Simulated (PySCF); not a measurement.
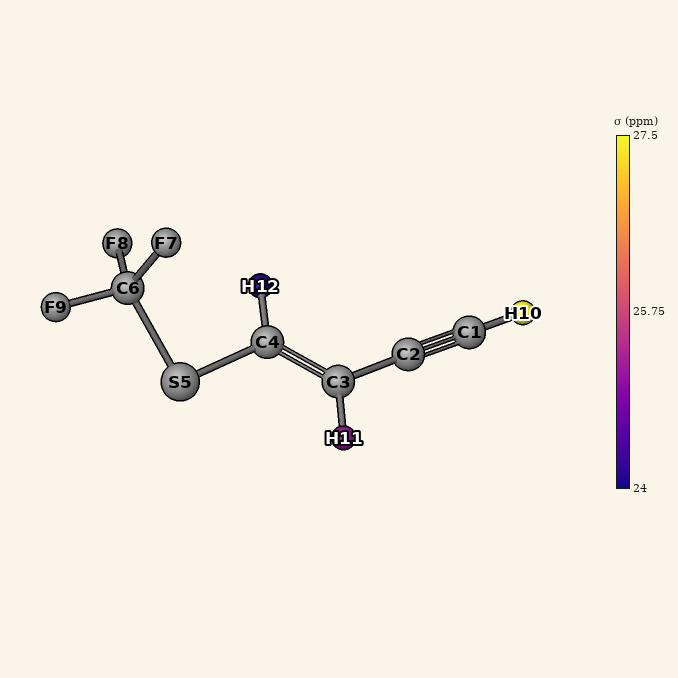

Atoms are coloured by their isotropic NMR shieldings (H only, the others grey). The computed structure is the end point of a PBE0-D3(BJ)/def2-SVP optimisation. No frequency run is at hand to confirm it as a minimum. Method: GIAO PBE0/pcSseg-1 NMR shielding, non-relativistic, IEF-PCM acetonitrile (PySCF 2.14.0).

List the isotropic NMR shieldings of the H atoms.

```json
{"atom": "H10", "σ (ppm)": "27.42"}
{"atom": "H11", "σ (ppm)": "25.17"}
{"atom": "H12", "σ (ppm)": "24.16"}
```

Cost: the PBE0/pcSseg-1 NMR shielding run behind this (12 atoms in its input) took 47 s on one thread (processor not recorded).
